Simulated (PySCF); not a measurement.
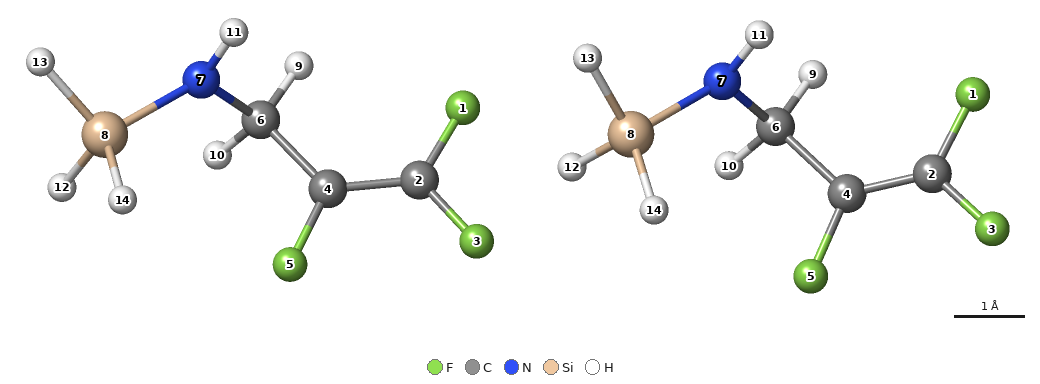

Two geometries of C3H6F3NSi, drawn at one scale. One is the start of a relaxation, the other its converged end. The picture is a ball-and-stick view, seen at a tilt.

These are results of PySCF, PBE0-D3(BJ)/def2-SVP geometry optimisation, gas phase, not measurements. 

**Which of the two is the end point?**

The left one is the relaxed one. The start comes from GFN2-xTB. Its atoms were then displaced at random by about 0.01 Å. The atom that moves furthest after the best rigid fit is H13 (0.48 Å). Largest moves by element: H 0.48 Å, F 0.43 Å, C 0.22 Å, N 0.12 Å, Si 0.09 Å. Some distances before and after: C4–C6 1.536 → 1.492 Å, Si8–H14 1.455 → 1.499 Å, Si8–H12 1.454 → 1.493 Å, C2–C4 1.296 → 1.332 Å. Among the angles between lasting bonds that change: N7–Si8–H13 103.5° → 108.1°, H9–C6–H10 110.4° → 106.3°, H13–Si8–H14 109.8° → 107.3°. Over 13 geometry steps the energy falls by 21.0 kJ/mol. The run took 3.6 min on 1 thread of Arm Neoverse N1, on a shared host.
